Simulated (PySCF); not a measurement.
# C6H9N: runs on many settings

Which settings matter for C6H9N (`[H]/N=C(\C=C)CC=C`)?

Programs: PySCF 2.14.0, with density-fitted response routines of our own. Each step states its level of theory. These are calculated values for one molecule in the gas phase, unless marked as measured. Atoms are numbered from 0 throughout.

1 further run of the same task is left out (for a known fault of the program). Runs told in other sessions of the task aren't counted.

### Step 1. Starting geometry

16 atoms, charge 0, multiplicity 1; geometry from: GFN2-xTB.

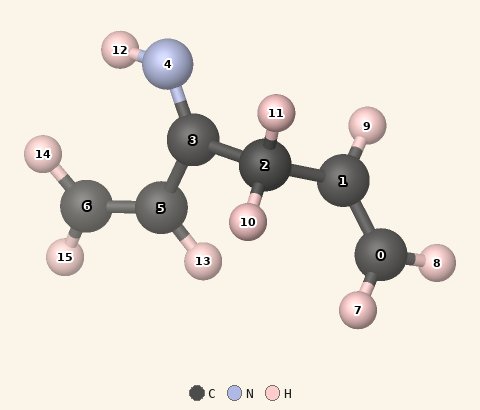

The starting geometry (carbon dark grey, nitrogen light blue, hydrogen pink), atoms numbered.

### Step 2. Excited states and response: X3LYP/IGLO-II

What the job is given:

```
{"job": {"kind": "uv", "xc": "X3LYP", "basis": "IGLO-II", "nstates": 3, "ntriplets": 0, "tda": true}, "charge": 0, "multiplicity": 1}
C      0.989558    -0.059419     2.311755
C      0.406005    -0.849086     1.429825
C      0.839128    -0.993504     0.002686
C     -0.245049    -0.482630    -0.913717
N     -0.884347    -1.325936    -1.602678
C     -0.456641     0.974217    -0.876485
C     -1.087266     1.658222    -1.821852
H      1.851340     0.538075     2.059273
H      0.641519     0.016002     3.327909
H     -0.457821    -1.439834     1.704328
H      1.758398    -0.429705    -0.169967
H      1.005534    -2.046945    -0.227146
H     -1.622915    -0.937059    -2.185709
H     -0.041633     1.480979    -0.015397
H     -1.487268     1.179961    -2.703176
H     -1.216143     2.725604    -1.766212
```

Method: TDA X3LYP/IGLO-II, vertical, gas phase, core orbitals frozen in the response.

On the command line:

```sh
$ OMP_NUM_THREADS=1 python probes_run.py task.json out
```

The driver reads the jobs from task.json and runs them one after another.

What it wrote:

```text
coarse grid: 13160 points
cycle   1  E = -288.6179261527  dE =  8.260e-01  |g| = 5.466e-01  |ddm| = 3.115e+00
cycle   2  E = -288.5577959567  dE =  6.013e-02  |g| = 7.705e-01  |ddm| = 1.303e+00
cycle   3  E = -288.6836088890  dE = -1.258e-01  |g| = 1.815e-01  |ddm| = 8.187e-01
cycle   4  E = -288.6908521852  dE = -7.243e-03  |g| = 4.494e-02  |ddm| = 1.576e-01
cycle   5  E = -288.6913133554  dE = -4.612e-04  |g| = 1.071e-02  |ddm| = 4.705e-02
cycle   6  E = -288.6913355297  dE = -2.217e-05  |g| = 4.700e-03  |ddm| = 1.004e-02
cycle   7  E = -288.6913408998  dE = -5.370e-06  |g| = 1.060e-03  |ddm| = 3.968e-03
final grid: 126592 points
cycle   8  E = -288.6807418610  dE = -5.249e-05  |g| = 6.022e-03  |ddm| = 2.986e-02
cycle   9  E = -288.6807400913  dE =  1.770e-06  |g| = 6.563e-03  |ddm| = 8.633e-03
cycle  10  E = -288.6807502009  dE = -1.011e-05  |g| = 1.109e-03  |ddm| = 4.563e-03
cycle  11  E = -288.6807504658  dE = -2.649e-07  |g| = 3.942e-04  |ddm| = 9.965e-04
cycle  12  E = -288.6807505029  dE = -3.706e-08  |g| = 9.252e-05  |ddm| = 3.431e-04
cycle  13  E = -288.6807505045  dE = -1.619e-09  |g| = 4.121e-05  |ddm| = 1.078e-04
cycle  14  E = -288.6807505048  dE = -3.595e-10  |g| = 1.043e-05  |ddm| = 3.592e-05
converged SCF energy = -288.6807505048

Static polarisability (au): isotropic 75.145, principal 50.272 77.950 97.212

Singlet excitations
state   eV       nm        f      main configurations
  1   4.3297    286.4   0.00952   H->L 0.91
  2   5.3321    232.5   0.05868   H-2->L 0.56, H-1->L 0.35
  3   6.1053    203.1   0.20991   H-1->L 0.53, H-2->L 0.31
```

Wall time 20 s (1 thread of Intel Xeon Platinum 8488C, shared host); peak memory 0.76 GiB.

Frontier orbitals and where they lie:

| orbital | eV | atoms |
| --- | --- | --- |
| HOMO−3 | -9.22 | N4 16 %, C5 14 %, C3 13 % |
| HOMO−2 | -7.74 | N4 31 %, C0 24 %, C1 21 % |
| HOMO−1 | -7.46 | C6 30 %, C5 20 %, N4 19 % |
| HOMO | -7.08 | N4 50 %, C0 13 %, C1 8 % |
| LUMO | -1.47 | C6 31 %, N4 21 %, C5 16 % |
| LUMO+1 | 0.25 | C1 38 %, C0 36 %, C5 6 % |
| LUMO+2 | 1.28 | H12 20 %, H14 16 %, H15 12 % |

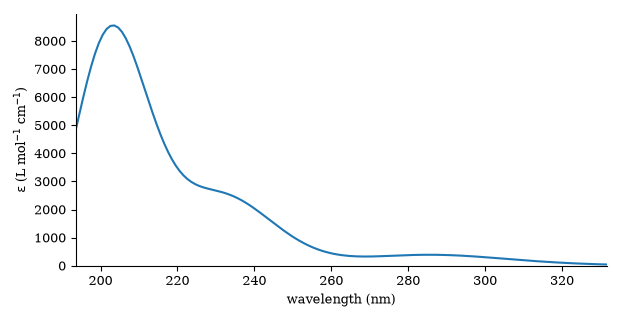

Absorption spectrum: each of the 3 states is a Gaussian band of 0.4 eV half-width at 1/e. Beyond the last state computed it falls off for lack of states.

Further results of this job:

| property | computed |
| --- | --- |
| dipole moment (D) | 2.11 |
| polarisability (Å³) | 11.14 |
| HOMO–LUMO gap (eV) | 5.61 |
| −ε(HOMO) (eV) | 7.08 |

### Step 3. J couplings: PBE0/6-311G**

The job, as its differences from that of step 2:

```diff
@@ -1,2 +1,2 @@
-{"job": {"kind": "uv", "xc": "X3LYP", "basis": "IGLO-II", "nstates": 3, "ntriplets": 0, "tda": true}, "charge": 0, "multiplicity": 1}
+{"job": {"kind": "j", "xc": "PBE0", "basis": "6-311G**"}, "charge": 0, "multiplicity": 1}
 C      0.989558    -0.059419     2.311755
```

Level: PBE0/6-311G** indirect spin-spin coupling, non-relativistic, gas phase.

What it wrote:

```text
coarse grid: 13160 points
cycle   1  E = -288.4074977037  dE =  8.707e-01  |g| = 4.906e-01  |ddm| = 3.172e+00
cycle   2  E = -288.3705473134  dE =  3.695e-02  |g| = 6.628e-01  |ddm| = 1.229e+00
cycle   3  E = -288.4633382553  dE = -9.279e-02  |g| = 1.538e-01  |ddm| = 7.557e-01
cycle   4  E = -288.4687119441  dE = -5.374e-03  |g| = 3.549e-02  |ddm| = 1.406e-01
cycle   5  E = -288.4689875344  dE = -2.756e-04  |g| = 1.116e-02  |ddm| = 4.160e-02
cycle   6  E = -288.4690149365  dE = -2.740e-05  |g| = 3.648e-03  |ddm| = 9.968e-03
cycle   7  E = -288.4690182343  dE = -3.298e-06  |g| = 9.011e-04  |ddm| = 3.624e-03
final grid: 126592 points
cycle   8  E = -288.4585417852  dE = -4.270e-05  |g| = 7.344e-03  |ddm| = 3.614e-02
cycle   9  E = -288.4585425731  dE = -7.879e-07  |g| = 7.155e-03  |ddm| = 1.177e-02
cycle  10  E = -288.4585552002  dE = -1.263e-05  |g| = 6.063e-04  |ddm| = 5.681e-03
cycle  11  E = -288.4585552556  dE = -5.539e-08  |g| = 3.658e-04  |ddm| = 6.799e-04
cycle  12  E = -288.4585552853  dE = -2.973e-08  |g| = 7.453e-05  |ddm| = 3.346e-04
cycle  13  E = -288.4585552865  dE = -1.110e-09  |g| = 3.177e-05  |ddm| = 8.299e-05
cycle  14  E = -288.4585552867  dE = -2.171e-10  |g| = 8.614e-06  |ddm| = 2.611e-05
converged SCF energy = -288.4585552867

Indirect spin-spin couplings (Hz)
  i      j    bonds     total        FC       PSO       DSO        SD
  0 C    1 C    1     76.343    85.375    -9.185     0.153         -
  0 C    2 C    2     -0.400     0.013    -0.376    -0.037         -
  0 C    3 C    3      3.332     3.310     0.049    -0.027         -
  0 C    4 N    4     -0.295    -0.333     0.004     0.029     0.007
  0 C    7 H    1    140.795   139.675     0.474     0.646         -
  0 C    8 H    1    143.304   142.204     0.503     0.597         -
  0 C    9 H    2      0.493     2.224    -1.194    -0.536         -
  0 C   10 H    3      6.577     6.927    -0.387     0.037         -
  0 C   11 H    3      6.011     6.181     0.236    -0.405         -
  0 C   12 H    5      0.410     0.472     0.238    -0.300         -
  0 C   13 H    5      0.263     0.217    -0.254     0.300         -
  1 C    2 C    1     36.965    38.056    -1.322     0.231         -
  1 C    3 C    2     -5.023    -4.869    -0.227     0.072         -
  1 C    4 N    3     -0.889    -0.824    -0.004     0.013    -0.074
  1 C    5 C    3      1.069     1.061    -0.032     0.040         -
  1 C    6 C    4     -0.504    -0.496     0.037    -0.045         -
  1 C    7 H    2     -3.218    -1.296    -1.421    -0.500         -
  1 C    8 H    2     -1.931    -0.103    -1.301    -0.527         -
  1 C    9 H    1    143.045   142.061     0.100     0.885         -
  1 C   10 H    2     -6.382    -6.056    -0.222    -0.104         -
  1 C   11 H    2     -7.739    -7.659    -0.003    -0.078         -
  1 C   12 H    4     -1.658    -1.590     0.249    -0.316         -
  1 C   14 H    5      0.384     0.410     0.174    -0.201         -
  1 C   15 H    5      0.328     0.343     0.146    -0.162         -
  2 C    3 C    1     45.216    46.284    -1.349     0.281         -
  2 C    4 N    2    -11.624   -11.961     0.355     0.008    -0.027
  2 C    5 C    2      9.401     9.467    -0.097     0.030         -
  2 C    6 C    3      2.266     2.084     0.251    -0.069         -
  2 C    7 H    3      6.975     7.122    -0.177     0.030         -
  2 C    8 H    3     10.504    10.675     0.289    -0.459         -
  2 C    9 H    2      3.879     4.072    -0.019    -0.173         -
  2 C   10 H    1    117.273   115.405     0.872     0.996         -
  2 C   11 H    1    125.160   123.509     0.686     0.964         -
  2 C   12 H    3     15.535    15.749     0.393    -0.607         -
  2 C   13 H    3      1.340     1.308    -0.156     0.188         -
  2 C   14 H    4     -0.465    -0.442     0.225    -0.248         -
  3 C    4 N    1     -5.757   -11.387     7.757    -0.077    -2.050
  3 C    5 C    1     49.697    51.434    -2.024     0.287         -
  3 C    6 C    2     -0.108    -0.380     0.288    -0.016         -
  3 C    7 H    4     -1.775    -1.734     0.028    -0.069         -
  3 C    8 H    4     -1.715    -1.687     0.189    -0.216         -
  3 C    9 H    3      2.235     2.152    -0.054     0.137         -
  3 C   10 H    2     -6.074    -5.999    -0.147     0.073         -
  3 C   11 H    2     -8.290    -7.986    -0.332     0.028         -
  3 C   12 H    2     -8.448    -5.248    -2.623    -0.577         -
  3 C   13 H    2      1.515     1.845    -0.295    -0.034         -
  3 C   14 H    3      6.525     6.627    -0.153     0.050         -
  3 C   15 H    3     11.096    11.195     0.315    -0.414         -
  4 N    5 C    2      3.459     3.250    -0.314     0.025     0.498
  4 N    6 C    3     -1.461    -0.188    -0.106     0.013    -1.179
  4 N    8 H    5     -0.305    -0.333    -0.067     0.102    -0.006
  4 N   10 H    3     -2.752    -3.021     0.077     0.173     0.020
  4 N   11 H    3     -2.608    -2.875     0.322    -0.060     0.005
  4 N   12 H    1    -44.959   -43.886    -0.726    -0.289    -0.058
  4 N   13 H    3     -0.625    -0.756    -0.165     0.226     0.071
  4 N   15 H    4      0.239     0.211    -0.199     0.160     0.068
  5 C    6 C    1     76.767    85.857    -9.251     0.161         -
  5 C    7 H    5      0.204     0.190    -0.058     0.072         -
  5 C    9 H    4     -0.214    -0.215     0.060    -0.059         -
  5 C   10 H    3      1.832     1.780    -0.099     0.151         -
  5 C   11 H    3      4.480     4.547     0.334    -0.402         -
  5 C   12 H    3      9.096     9.180    -0.108     0.023         -
  5 C   13 H    1    142.562   141.517     0.085     0.960         -
  5 C   14 H    2     -4.071    -2.071    -1.533    -0.467         -
  5 C   15 H    2     -1.774     0.033    -1.305    -0.502         -
  6 C   10 H    4     -0.229    -0.213     0.173    -0.190         -
  6 C   11 H    4      1.236     1.296     0.285    -0.346         -
  6 C   12 H    4     -1.655    -1.446    -0.467     0.258         -
  6 C   13 H    2     -1.120     0.639    -1.260    -0.500         -
  6 C   14 H    1    139.785   138.861     0.277     0.647         -
  6 C   15 H    1    148.310   147.478     0.251     0.581         -
  7 H    8 H    2     -2.050    -1.795     3.201    -3.457         -
  7 H    9 H    3     13.949    14.944     2.283    -3.277         -
  7 H   10 H    4     -0.356    -0.580    -1.426     1.650         -
  7 H   11 H    4     -2.806    -2.566     0.989    -1.229         -
  7 H   12 H    6     -0.249    -0.039     0.882    -1.091         -
  7 H   13 H    6      0.229     0.002    -1.145     1.372         -
  8 H    9 H    3      9.199     9.636     0.233    -0.670         -
  8 H   10 H    4     -0.542    -0.174     1.275    -1.642         -
  8 H   11 H    4     -2.491    -2.194     1.333    -1.630         -
  8 H   12 H    6     -0.172     0.018     0.809    -0.998         -
  9 H   10 H    3      8.768     9.265     2.300    -2.797         -
  9 H   11 H    3      4.340     4.355     0.291    -0.306         -
  9 H   14 H    6     -0.162    -0.034     0.593    -0.720         -
  9 H   15 H    6     -0.167    -0.029     0.634    -0.772         -
 10 H   11 H    2    -11.058   -10.940     1.986    -2.103         -
 10 H   12 H    4     -1.169    -0.731     1.631    -2.068         -
 10 H   15 H    5      0.167     0.298     0.602    -0.733         -
 11 H   12 H    4     -0.339     0.123     1.721    -2.182         -
 12 H   13 H    4     -0.910    -0.541     1.523    -1.892         -
 12 H   14 H    5      1.097     0.536    -2.512     3.073         -
 12 H   15 H    5      0.577     0.831     0.722    -0.976         -
 13 H   14 H    3     14.917    15.909     2.177    -3.168         -
 13 H   15 H    3     10.125    10.532     0.171    -0.578         -
 14 H   15 H    2     -3.125    -2.857     3.141    -3.409         -
```

Run time: 30 s. Hardware: 1 thread of Intel Xeon Platinum 8488C, shared host; peak memory 0.84 GiB.

This basis has no tight s functions, so the Fermi-contact terms are rough.

Beyond four bonds or across contacts, the largest of 1 Hz or more: H12–H14 1.1 Hz.

A choice of the couplings up to four bonds, sorted by the number of bonds, with means over like pairs; isotopes 13C, 1H, 15N:

| pair | bonds | J (Hz) | Fermi contact (Hz) | dihedral (°) |
| --- | --- | --- | --- | --- |
| C6–H15 | 1 | 148.3 | 147.5 | – |
| C0–H8 | 1 | 143.3 | 142.2 | – |
| C1–H9 | 1 | 143.0 | 142.1 | – |
| C5–H13 | 1 | 142.6 | 141.5 | – |
| C0–H7 | 1 | 140.8 | 139.7 | – |
| C6–H14 | 1 | 139.8 | 138.9 | – |
| C2–H10 | 1 | 121.2 | 119.5 | – |
| C5–C6 | 1 | 76.8 | 85.9 | – |
| C0–C1 | 1 | 76.3 | 85.4 | – |
| C2–N4 | 2 | -11.6 | -12.0 | – |
| H10–H11 | 2 | -11.1 | -10.9 | – |
| C2–C5 | 2 | 9.4 | 9.5 | – |
| C3–H12 | 2 | -8.4 | -5.2 | – |
| C3–H10 | 2 | -7.2 | -7.0 | – |
| C1–H10 | 2 | -7.1 | -6.9 | – |
| C1–C3 | 2 | -5.0 | -4.9 | – |
| C5–H14 | 2 | -4.1 | -2.1 | – |
| C2–H9 | 2 | 3.9 | 4.1 | – |
| C2–H12 | 3 | 15.5 | 15.7 | 178 |
| H13–H14 | 3 | 14.9 | 15.9 | 178 |
| H7–H9 | 3 | 13.9 | 14.9 | -180 |
| C3–H15 | 3 | 11.1 | 11.2 | -179 |
| C2–H8 | 3 | 10.5 | 10.7 | 180 |
| H13–H15 | 3 | 10.1 | 10.5 | -1 |
| H8–H9 | 3 | 9.2 | 9.6 | 1 |
| C5–H12 | 3 | 9.1 | 9.2 | 0 |
| C2–H7 | 3 | 7.0 | 7.1 | -1 |
| C3–H7 | 4 | -1.8 | -1.7 | – |
| C3–H8 | 4 | -1.7 | -1.7 | – |
| C1–H12 | 4 | -1.7 | -1.6 | – |
| C6–H12 | 4 | -1.7 | -1.4 | – |
| H7–H10 | 4 | -1.6 | -1.6 | – |
| H8–H10 | 4 | -1.5 | -1.2 | – |

The spin-dipole term was solved for some atoms only; pairs without it lack that part.

Quadrupole couplings from the field gradients of the same density:

| atom | isotope | eQq/h (MHz) | η |
| --- | --- | --- | --- |
| N4 | 14N | -4.533 | 0.30 |

(Part 1 of 2 ends here.)
